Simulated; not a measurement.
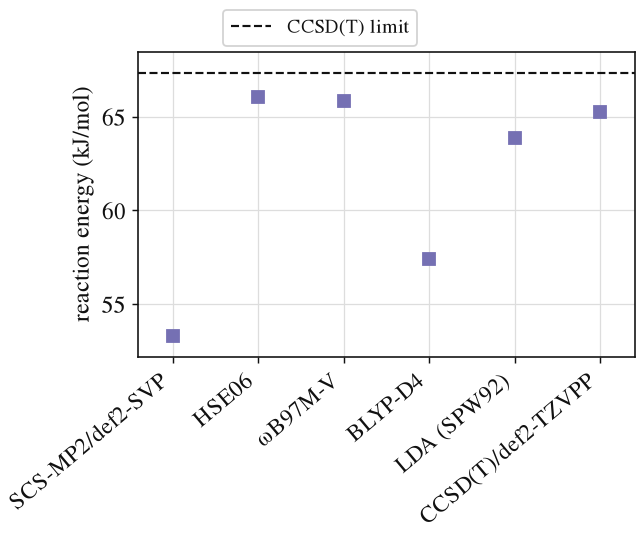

Electronic reaction energy of C₂H₈BNO (CCB(N)O) + GeH₄O ([OH][GeH3]) → C₂H₈GeO (CC[O][GeH3]) + BNH₄O (NBO) (SMILES in brackets) at several levels (functionals in def2-TZVPP unless a basis is named), isolated molecules at PBE0-D4 triple-zeta geometries, minima by their frequencies, no zero-point or thermal terms. The line is frozen-core CCSD(T) at the basis limit (MP2 extrapolated from triple and quadruple zeta, plus CCSD(T) less MP2 in a smaller set). No dispersion term is added to HSE06. The distance of SCS-MP2/def2-SVP and CCSD(T)/def2-TZVPP to the limit includes basis error.

What range do the values span, the line included?

Answer. From 53.3 kJ/mol (SCS-MP2/def2-SVP) to 67.3 kJ/mol (CCSD(T) limit).

Give the values.

Answer.
```csv
level,kJ/mol,less CCSD(T) limit
SCS-MP2/def2-SVP,53.3,−14.0
HSE06,66.1,−1.3
ωB97M-V,65.8,−1.5
BLYP-D4,57.4,−10.0
LDA (SPW92),63.9,−3.5
CCSD(T)/def2-TZVPP,65.3,−2.1
CCSD(T) limit,67.3,0.0
```

Caveats: no scalar relativity up to krypton; outer-core shells are correlated without core-valence functions, which makes the correlated values less sure; one conformer of each flexible molecule.
